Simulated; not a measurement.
## BNH2Cl2: molecular dynamics (part 1 of 3)

- system: BNH2Cl2
- method: RHF/cc-pVDZ

It belongs to a series of runs on one base structure; here: dynamics from the start. Figures and captions count atoms from 1; the log counts them from 0 in places.

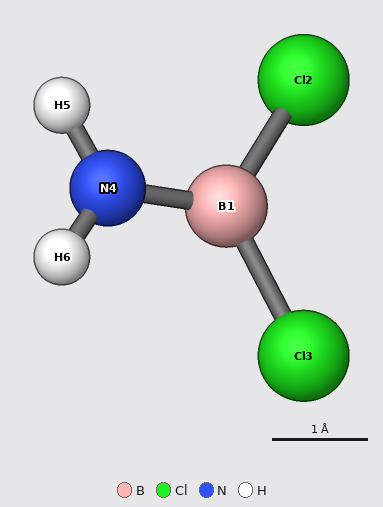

Figure 1. The input geometry (ball-and-stick view, seen at a tilt; atoms are numbered from 1 in the order of the input). Bond lengths as drawn: B–Cl 1.78 Å, B–N 1.38 Å and H–N 1.00 Å.

**Input**
```yaml
crystal:
  periodic: [false, false, false]
  atoms:
    - { symbol: B, position_ang: [-0.064508, -1.8e-05, -0.037261] }
    - { symbol: Cl, position_ang: [-0.024848, -0.401743, 1.695108] }
    - { symbol: Cl, position_ang: [1.4556, 0.401655, -0.869121] }
    - { symbol: "N", position_ang: [-1.25858, 2.4e-05, -0.726641] }
    - { symbol: H, position_ang: [-2.128143, -0.221004, -0.288139] }
    - { symbol: H, position_ang: [-1.313621, 0.221087, -1.698946] }
basis:
  gaussian: { orbitals: cc-pVDZ }
hamiltonian:
  xc: hf
md:
  timestep: 0.5
  n_steps: 250
  ensemble: nvt_langevin
  temperature: 500.0
  initial_velocities: maxwell_boltzmann
  seed: 96773
  friction: 0.02
```

Run on 1 thread of Intel Xeon @ 2.50GHz (Skylake/Cascade Lake), 32 GiB of memory available, shared host.

Command:
```bash
dft run input.yaml --threads 1 --pin off --max-ram 2048MiB --backend cpu --events-out ev --progress --plain --runs-dir out
```

**What the program printed**
```
Engine: dft, x86_64-unknown-linux-gnu
Functional definition: HF
  exchange = exact_x
  correlation = 0
829 factors; integrals over basis functions are off by at most 2.5e-4 eV
mean field evaluation 1: about -27194.4081 eV, gradient 2.9e1 eV
mean field evaluation 2: about -27194.5322 eV, gradient 2.9e1 eV
mean field evaluation 4: about -27196.5601 eV, gradient 2.4e0 eV
mean field evaluation 8: about -27196.5901 eV, gradient 1.5e-1 eV
mean field -27196.59017140 eV, -999.4562542880 hartree, gradient 3.2e-5 eV, S^2 0.000000; 0 other end points of the search recorded, 0 dependent functions left out
the calculation of the forces begins
reference -27196.59017140 eV, -999.4562542880 hartree; 24, 24 occupied and 50, 50 virtual orbitals, 829 factors
md step     0: t =     0.00 fs  T =   416.7 K  F+E_penalty+E_count = -27196.59017140 eV  E_kin = 0.323150 eV  (36 SCF iters)
these checks for a lower state are left out or cut short: starts, cluster_reference, orbital_swaps, neighbouring_geometries, increment
829 factors; integrals over basis functions are off by at most 2.5e-4 eV
mean field evaluation 16: about -27196.5757 eV, gradient 8.4e-1 eV
mean field -27196.57774982 eV, -999.4557978033 hartree, gradient 7.8e-5 eV, S^2 0.000000; 0 other end points of the search recorded, 0 dependent functions left out
the calculation of the forces begins
reference -27196.57774982 eV, -999.4557978033 hartree; 24, 24 occupied and 50, 50 virtual orbitals, 829 factors
md step     1: t =     0.50 fs  T =   431.5 K  F+E_penalty+E_count = -27196.57774982 eV  E_kin = 0.334651 eV  (33 SCF iters)
[... from here on the SCF iterations and repeated set-up lines of each step are left out, up to the last step ...]
md step     2: t =     1.00 fs  T =   371.3 K  F+E_penalty+E_count = -27196.54691905 eV  E_kin = 0.287985 eV  (34 SCF iters)
md step     3: t =     1.50 fs  T =   367.0 K  F+E_penalty+E_count = -27196.51576038 eV  E_kin = 0.284607 eV  (34 SCF iters)
md step     4: t =     2.00 fs  T =   347.4 K  F+E_penalty+E_count = -27196.49560351 eV  E_kin = 0.269420 eV  (26 SCF iters)
md step     5: t =     2.50 fs  T =   374.5 K  F+E_penalty+E_count = -27196.49058191 eV  E_kin = 0.290427 eV  (26 SCF iters)
md step     6: t =     3.00 fs  T =   411.5 K  F+E_penalty+E_count = -27196.49683148 eV  E_kin = 0.319122 eV  (33 SCF iters)
md step     7: t =     3.50 fs  T =   420.3 K  F+E_penalty+E_count = -27196.50487981 eV  E_kin = 0.325948 eV  (33 SCF iters)
md step     8: t =     4.00 fs  T =   410.3 K  F+E_penalty+E_count = -27196.50494801 eV  E_kin = 0.318183 eV  (33 SCF iters)
md step     9: t =     4.50 fs  T =   402.5 K  F+E_penalty+E_count = -27196.49058249 eV  E_kin = 0.312195 eV  (33 SCF iters)
md step    10: t =     5.00 fs  T =   344.3 K  F+E_penalty+E_count = -27196.45887849 eV  E_kin = 0.267012 eV  (33 SCF iters)
md step    11: t =     5.50 fs  T =   313.8 K  F+E_penalty+E_count = -27196.41607865 eV  E_kin = 0.243373 eV  (33 SCF iters)
md step    12: t =     6.00 fs  T =   289.0 K  F+E_penalty+E_count = -27196.37930119 eV  E_kin = 0.224124 eV  (33 SCF iters)
md step    13: t =     6.50 fs  T =   354.6 K  F+E_penalty+E_count = -27196.36414358 eV  E_kin = 0.275039 eV  (26 SCF iters)
md step    14: t =     7.00 fs  T =   363.6 K  F+E_penalty+E_count = -27196.37378524 eV  E_kin = 0.281962 eV  (34 SCF iters)
md step    15: t =     7.50 fs  T =   404.0 K  F+E_penalty+E_count = -27196.39584675 eV  E_kin = 0.313343 eV  (33 SCF iters)
md step    16: t =     8.00 fs  T =   426.2 K  F+E_penalty+E_count = -27196.41328870 eV  E_kin = 0.330549 eV  (33 SCF iters)
md step    17: t =     8.50 fs  T =   412.7 K  F+E_penalty+E_count = -27196.41722258 eV  E_kin = 0.320099 eV  (33 SCF iters)
md step    18: t =     9.00 fs  T =   427.3 K  F+E_penalty+E_count = -27196.40380363 eV  E_kin = 0.331379 eV  (33 SCF iters)
md step    19: t =     9.50 fs  T =   390.5 K  F+E_penalty+E_count = -27196.37194000 eV  E_kin = 0.302856 eV  (33 SCF iters)
md step    20: t =    10.00 fs  T =   343.5 K  F+E_penalty+E_count = -27196.33507822 eV  E_kin = 0.266391 eV  (33 SCF iters)
md step    21: t =    10.50 fs  T =   339.6 K  F+E_penalty+E_count = -27196.31136447 eV  E_kin = 0.263419 eV  (34 SCF iters)
md step    22: t =    11.00 fs  T =   346.4 K  F+E_penalty+E_count = -27196.31396815 eV  E_kin = 0.268646 eV  (36 SCF iters)
md step    23: t =    11.50 fs  T =   450.5 K  F+E_penalty+E_count = -27196.34684113 eV  E_kin = 0.349373 eV  (35 SCF iters)
md step    24: t =    12.00 fs  T =   496.6 K  F+E_penalty+E_count = -27196.38441487 eV  E_kin = 0.385134 eV  (34 SCF iters)
md step    25: t =    12.50 fs  T =   522.3 K  F+E_penalty+E_count = -27196.40506312 eV  E_kin = 0.405085 eV  (33 SCF iters)
md step    26: t =    13.00 fs  T =   582.5 K  F+E_penalty+E_count = -27196.40021529 eV  E_kin = 0.451734 eV  (33 SCF iters)
md step    27: t =    13.50 fs  T =   537.4 K  F+E_penalty+E_count = -27196.36753381 eV  E_kin = 0.416751 eV  (33 SCF iters)
md step    28: t =    14.00 fs  T =   511.8 K  F+E_penalty+E_count = -27196.31685878 eV  E_kin = 0.396961 eV  (33 SCF iters)
md step    29: t =    14.50 fs  T =   418.1 K  F+E_penalty+E_count = -27196.26778750 eV  E_kin = 0.324241 eV  (33 SCF iters)
md step    30: t =    15.00 fs  T =   402.2 K  F+E_penalty+E_count = -27196.24575098 eV  E_kin = 0.311935 eV  (33 SCF iters)
md step    31: t =    15.50 fs  T =   434.6 K  F+E_penalty+E_count = -27196.25964712 eV  E_kin = 0.337088 eV  (33 SCF iters)
md step    32: t =    16.00 fs  T =   519.1 K  F+E_penalty+E_count = -27196.29882454 eV  E_kin = 0.402581 eV  (33 SCF iters)
md step    33: t =    16.50 fs  T =   538.6 K  F+E_penalty+E_count = -27196.33821843 eV  E_kin = 0.417736 eV  (33 SCF iters)
md step    34: t =    17.00 fs  T =   533.3 K  F+E_penalty+E_count = -27196.35207319 eV  E_kin = 0.413592 eV  (33 SCF iters)
md step    35: t =    17.50 fs  T =   525.8 K  F+E_penalty+E_count = -27196.33752300 eV  E_kin = 0.407795 eV  (33 SCF iters)
md step    36: t =    18.00 fs  T =   468.5 K  F+E_penalty+E_count = -27196.30750288 eV  E_kin = 0.363374 eV  (34 SCF iters)
md step    37: t =    18.50 fs  T =   426.4 K  F+E_penalty+E_count = -27196.28409319 eV  E_kin = 0.330693 eV  (34 SCF iters)
md step    38: t =    19.00 fs  T =   395.0 K  F+E_penalty+E_count = -27196.28374840 eV  E_kin = 0.306343 eV  (34 SCF iters)
md step    39: t =    19.50 fs  T =   453.3 K  F+E_penalty+E_count = -27196.30413686 eV  E_kin = 0.351563 eV  (33 SCF iters)
md step    40: t =    20.00 fs  T =   473.1 K  F+E_penalty+E_count = -27196.33389923 eV  E_kin = 0.366908 eV  (33 SCF iters)
md step    41: t =    20.50 fs  T =   518.1 K  F+E_penalty+E_count = -27196.35705860 eV  E_kin = 0.401840 eV  (33 SCF iters)
md step    42: t =    21.00 fs  T =   545.7 K  F+E_penalty+E_count = -27196.36235162 eV  E_kin = 0.423197 eV  (33 SCF iters)
md step    43: t =    21.50 fs  T =   490.9 K  F+E_penalty+E_count = -27196.34546479 eV  E_kin = 0.380731 eV  (33 SCF iters)
md step    44: t =    22.00 fs  T =   434.0 K  F+E_penalty+E_count = -27196.31566938 eV  E_kin = 0.336605 eV  (36 SCF iters)
md step    45: t =    22.50 fs  T =   376.7 K  F+E_penalty+E_count = -27196.28588834 eV  E_kin = 0.292124 eV  (34 SCF iters)
md step    46: t =    23.00 fs  T =   350.8 K  F+E_penalty+E_count = -27196.26732280 eV  E_kin = 0.272089 eV  (34 SCF iters)
md step    47: t =    23.50 fs  T =   431.8 K  F+E_penalty+E_count = -27196.26453661 eV  E_kin = 0.334858 eV  (34 SCF iters)
md step    48: t =    24.00 fs  T =   463.3 K  F+E_penalty+E_count = -27196.28380041 eV  E_kin = 0.359333 eV  (34 SCF iters)
md step    49: t =    24.50 fs  T =   534.9 K  F+E_penalty+E_count = -27196.31503558 eV  E_kin = 0.414845 eV  (34 SCF iters)
md step    50: t =    25.00 fs  T =   586.8 K  F+E_penalty+E_count = -27196.33350579 eV  E_kin = 0.455093 eV  (33 SCF iters)
md step    51: t =    25.50 fs  T =   567.4 K  F+E_penalty+E_count = -27196.31888590 eV  E_kin = 0.440079 eV  (33 SCF iters)
md step    52: t =    26.00 fs  T =   504.0 K  F+E_penalty+E_count = -27196.27258770 eV  E_kin = 0.390919 eV  (33 SCF iters)
md step    53: t =    26.50 fs  T =   460.0 K  F+E_penalty+E_count = -27196.21258469 eV  E_kin = 0.356788 eV  (34 SCF iters)
md step    54: t =    27.00 fs  T =   357.2 K  F+E_penalty+E_count = -27196.16301651 eV  E_kin = 0.277064 eV  (34 SCF iters)
md step    55: t =    27.50 fs  T =   341.4 K  F+E_penalty+E_count = -27196.14575872 eV  E_kin = 0.264793 eV  (34 SCF iters)
md step    56: t =    28.00 fs  T =   357.9 K  F+E_penalty+E_count = -27196.15759829 eV  E_kin = 0.277595 eV  (33 SCF iters)
md step    57: t =    28.50 fs  T =   405.3 K  F+E_penalty+E_count = -27196.18668910 eV  E_kin = 0.314336 eV  (33 SCF iters)
md step    58: t =    29.00 fs  T =   419.9 K  F+E_penalty+E_count = -27196.21429297 eV  E_kin = 0.325630 eV  (33 SCF iters)
md step    59: t =    29.50 fs  T =   411.2 K  F+E_penalty+E_count = -27196.21816053 eV  E_kin = 0.318914 eV  (33 SCF iters)
md step    60: t =    30.00 fs  T =   350.0 K  F+E_penalty+E_count = -27196.19811749 eV  E_kin = 0.271484 eV  (33 SCF iters)
md step    61: t =    30.50 fs  T =   315.9 K  F+E_penalty+E_count = -27196.16542093 eV  E_kin = 0.245005 eV  (33 SCF iters)
md step    62: t =    31.00 fs  T =   273.7 K  F+E_penalty+E_count = -27196.13462168 eV  E_kin = 0.212237 eV  (33 SCF iters)
md step    63: t =    31.50 fs  T =   253.8 K  F+E_penalty+E_count = -27196.12174726 eV  E_kin = 0.196840 eV  (33 SCF iters)
md step    64: t =    32.00 fs  T =   304.9 K  F+E_penalty+E_count = -27196.13456269 eV  E_kin = 0.236486 eV  (33 SCF iters)
md step    65: t =    32.50 fs  T =   338.2 K  F+E_penalty+E_count = -27196.17019993 eV  E_kin = 0.262264 eV  (33 SCF iters)
md step    66: t =    33.00 fs  T =   422.1 K  F+E_penalty+E_count = -27196.21685959 eV  E_kin = 0.327384 eV  (36 SCF iters)
md step    67: t =    33.50 fs  T =   465.6 K  F+E_penalty+E_count = -27196.25519090 eV  E_kin = 0.361097 eV  (33 SCF iters)
md step    68: t =    34.00 fs  T =   472.1 K  F+E_penalty+E_count = -27196.26260729 eV  E_kin = 0.366125 eV  (33 SCF iters)
md step    69: t =    34.50 fs  T =   430.3 K  F+E_penalty+E_count = -27196.23494239 eV  E_kin = 0.333702 eV  (34 SCF iters)
md step    70: t =    35.00 fs  T =   340.8 K  F+E_penalty+E_count = -27196.18636745 eV  E_kin = 0.264340 eV  (33 SCF iters)
md step    71: t =    35.50 fs  T =   270.3 K  F+E_penalty+E_count = -27196.14434191 eV  E_kin = 0.209603 eV  (34 SCF iters)
md step    72: t =    36.00 fs  T =   220.6 K  F+E_penalty+E_count = -27196.13963282 eV  E_kin = 0.171095 eV  (33 SCF iters)
md step    73: t =    36.50 fs  T =   287.5 K  F+E_penalty+E_count = -27196.17598412 eV  E_kin = 0.222984 eV  (34 SCF iters)
md step    74: t =    37.00 fs  T =   343.6 K  F+E_penalty+E_count = -27196.22902516 eV  E_kin = 0.266450 eV  (34 SCF iters)
md step    75: t =    37.50 fs  T =   449.4 K  F+E_penalty+E_count = -27196.27044596 eV  E_kin = 0.348503 eV  (33 SCF iters)
md step    76: t =    38.00 fs  T =   475.3 K  F+E_penalty+E_count = -27196.28078252 eV  E_kin = 0.368592 eV  (34 SCF iters)
md step    77: t =    38.50 fs  T =   417.7 K  F+E_penalty+E_count = -27196.26331665 eV  E_kin = 0.323958 eV  (33 SCF iters)
md step    78: t =    39.00 fs  T =   372.7 K  F+E_penalty+E_count = -27196.23813550 eV  E_kin = 0.289079 eV  (34 SCF iters)
md step    79: t =    39.50 fs  T =   345.6 K  F+E_penalty+E_count = -27196.21920651 eV  E_kin = 0.268064 eV  (35 SCF iters)
md step    80: t =    40.00 fs  T =   332.4 K  F+E_penalty+E_count = -27196.21807318 eV  E_kin = 0.257786 eV  (34 SCF iters)
md step    81: t =    40.50 fs  T =   370.4 K  F+E_penalty+E_count = -27196.23796523 eV  E_kin = 0.287244 eV  (34 SCF iters)
md step    82: t =    41.00 fs  T =   402.1 K  F+E_penalty+E_count = -27196.27080958 eV  E_kin = 0.311889 eV  (35 SCF iters)
md step    83: t =    41.50 fs  T =   467.3 K  F+E_penalty+E_count = -27196.30477762 eV  E_kin = 0.362442 eV  (34 SCF iters)
md step    84: t =    42.00 fs  T =   536.5 K  F+E_penalty+E_count = -27196.32798724 eV  E_kin = 0.416114 eV  (33 SCF iters)
md step    85: t =    42.50 fs  T =   603.3 K  F+E_penalty+E_count = -27196.32773961 eV  E_kin = 0.467858 eV  (33 SCF iters)
md step    86: t =    43.00 fs  T =   617.8 K  F+E_penalty+E_count = -27196.30104779 eV  E_kin = 0.479115 eV  (33 SCF iters)
md step    87: t =    43.50 fs  T =   540.0 K  F+E_penalty+E_count = -27196.26418460 eV  E_kin = 0.418796 eV  (33 SCF iters)
md step    88: t =    44.00 fs  T =   509.5 K  F+E_penalty+E_count = -27196.24561492 eV  E_kin = 0.395113 eV  (36 SCF iters)
md step    89: t =    44.50 fs  T =   452.3 K  F+E_penalty+E_count = -27196.26163107 eV  E_kin = 0.350762 eV  (34 SCF iters)
md step    90: t =    45.00 fs  T =   540.2 K  F+E_penalty+E_count = -27196.30210154 eV  E_kin = 0.418990 eV  (34 SCF iters)
md step    91: t =    45.50 fs  T =   530.3 K  F+E_penalty+E_count = -27196.34474355 eV  E_kin = 0.411286 eV  (33 SCF iters)
md step    92: t =    46.00 fs  T =   532.2 K  F+E_penalty+E_count = -27196.36924663 eV  E_kin = 0.412751 eV  (33 SCF iters)
md step    93: t =    46.50 fs  T =   533.3 K  F+E_penalty+E_count = -27196.36664094 eV  E_kin = 0.413624 eV  (33 SCF iters)
md step    94: t =    47.00 fs  T =   545.4 K  F+E_penalty+E_count = -27196.34181442 eV  E_kin = 0.423011 eV  (33 SCF iters)
md step    95: t =    47.50 fs  T =   535.1 K  F+E_penalty+E_count = -27196.30431308 eV  E_kin = 0.415040 eV  (33 SCF iters)
md step    96: t =    48.00 fs  T =   501.1 K  F+E_penalty+E_count = -27196.27732719 eV  E_kin = 0.388609 eV  (34 SCF iters)
md step    97: t =    48.50 fs  T =   524.7 K  F+E_penalty+E_count = -27196.27849283 eV  E_kin = 0.406932 eV  (26 SCF iters)
md step    98: t =    49.00 fs  T =   516.5 K  F+E_penalty+E_count = -27196.30038592 eV  E_kin = 0.400559 eV  (34 SCF iters)
md step    99: t =    49.50 fs  T =   567.6 K  F+E_penalty+E_count = -27196.32997084 eV  E_kin = 0.440223 eV  (34 SCF iters)
md step   100: t =    50.00 fs  T =   495.4 K  F+E_penalty+E_count = -27196.35284595 eV  E_kin = 0.384224 eV  (33 SCF iters)
md step   101: t =    50.50 fs  T =   553.9 K  F+E_penalty+E_count = -27196.35821031 eV  E_kin = 0.429594 eV  (33 SCF iters)
md step   102: t =    51.00 fs  T =   505.4 K  F+E_penalty+E_count = -27196.34165984 eV  E_kin = 0.391993 eV  (33 SCF iters)
md step   103: t =    51.50 fs  T =   443.4 K  F+E_penalty+E_count = -27196.30488870 eV  E_kin = 0.343903 eV  (33 SCF iters)
md step   104: t =    52.00 fs  T =   404.5 K  F+E_penalty+E_count = -27196.25915723 eV  E_kin = 0.313701 eV  (34 SCF iters)
md step   105: t =    52.50 fs  T =   382.3 K  F+E_penalty+E_count = -27196.23162212 eV  E_kin = 0.296519 eV  (34 SCF iters)
md step   106: t =    53.00 fs  T =   344.4 K  F+E_penalty+E_count = -27196.24075650 eV  E_kin = 0.267109 eV  (34 SCF iters)
md step   107: t =    53.50 fs  T =   412.7 K  F+E_penalty+E_count = -27196.28564876 eV  E_kin = 0.320092 eV  (33 SCF iters)
md step   108: t =    54.00 fs  T =   475.7 K  F+E_penalty+E_count = -27196.34946955 eV  E_kin = 0.368937 eV  (33 SCF iters)
md step   109: t =    54.50 fs  T =   544.9 K  F+E_penalty+E_count = -27196.39806423 eV  E_kin = 0.422613 eV  (33 SCF iters)
md step   110: t =    55.00 fs  T =   572.4 K  F+E_penalty+E_count = -27196.40933740 eV  E_kin = 0.443929 eV  (35 SCF iters)
md step   111: t =    55.50 fs  T =   559.2 K  F+E_penalty+E_count = -27196.38600721 eV  E_kin = 0.433714 eV  (33 SCF iters)
md step   112: t =    56.00 fs  T =   485.9 K  F+E_penalty+E_count = -27196.35219890 eV  E_kin = 0.376848 eV  (33 SCF iters)
md step   113: t =    56.50 fs  T =   479.6 K  F+E_penalty+E_count = -27196.34042621 eV  E_kin = 0.371920 eV  (34 SCF iters)
```

The run behind this (6 atoms in its input) took 7.4 min (wall time) on one thread of Intel Xeon Platinum 8259CL (Skylake/Cascade Lake). The machine was shared, so the time is rough. The program was a development build.
